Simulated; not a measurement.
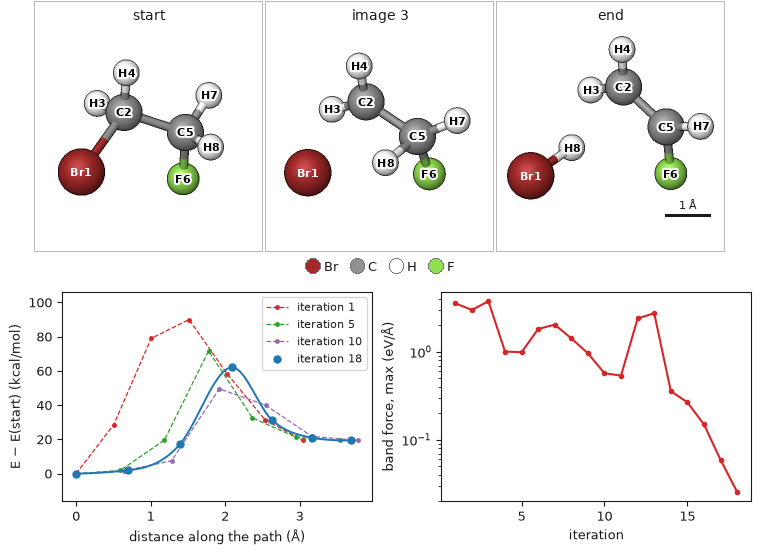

A nudged-elastic-band calculation for C2H4BrF. Images are numbered from 0 (start) to 6 (end). The plot follows the band through its iterations. A ball-and-stick model, seen at a tilt.

The calculation used RKS PBE0-D4/def2-SVP.

Input
```yaml
crystal:
  periodic: [false, false, false]
  atoms:
    - {symbol: Br, position_ang: [0.258522, -1.803781, -1.278372]}
    - {symbol: C, position_ang: [-0.428615, -0.133366, -0.570853]}
    - {symbol: H, position_ang: [-0.324879, 0.605111, -1.363680]}
    - {symbol: H, position_ang: [-1.483729, -0.296682, -0.355835]}
    - {symbol: C, position_ang: [0.292639, 0.298178, 0.671399]}
    - {symbol: F, position_ang: [1.594152, 0.641608, 0.390234]}
    - {symbol: H, position_ang: [-0.208391, 1.183056, 1.082526]}
    - {symbol: H, position_ang: [0.300402, -0.494124, 1.424480]}
basis:
  gaussian: {orbitals: def2-SVP}
hamiltonian: {xc: pbe0, dispersion: d4}
neb:
  images: 5
  climbing: true
  max_iterations: 40
  initial_path: idpp
  final_atoms:
    - {symbol: Br, position_ang: [0.477644, -2.972191, -0.205001]}
    - {symbol: C, position_ang: [-0.493557, 0.616382, -0.510862]}
    - {symbol: H, position_ang: [-0.019617, 0.717757, -1.478984]}
    - {symbol: H, position_ang: [-1.537416, 0.338926, -0.460104]}
    - {symbol: C, position_ang: [0.164251, 0.857755, 0.608323]}
    - {symbol: F, position_ang: [1.445261, 1.217726, 0.615349]}
    - {symbol: H, position_ang: [-0.247493, 0.787111, 1.609481]}
    - {symbol: H, position_ang: [0.211026, -1.563466, -0.178302]}
```

Run as
```bash
dft run in.yaml --threads 4 --pin off --events-out ev --progress --plain --max-ram 9574MiB
```

### How did the profile develop, and is the result final?

The run is converged, with reservations. The band converged in 18 iterations. The largest component of the band force went from 3.6 to 0.026 eV/Å. The climbing image converged on the top of the path. Its curvatures weren't checked. The largest force component is 0.58 eV/Å at the start and 0.76 eV/Å at the end; unless such forces sit on atoms held in place, that end is no minimum, and the barrier measured from it can be far off. The first iteration put the highest image at 90.1 kcal/mol. The highest point, image 3, lies 62.1 kcal/mol above the start and 42.7 kcal/mol above the end; the end is at +19.4 kcal/mol relative to the start.

Cost: 2.2 min on 4 threads of Arm Neoverse V1, on a shared host.
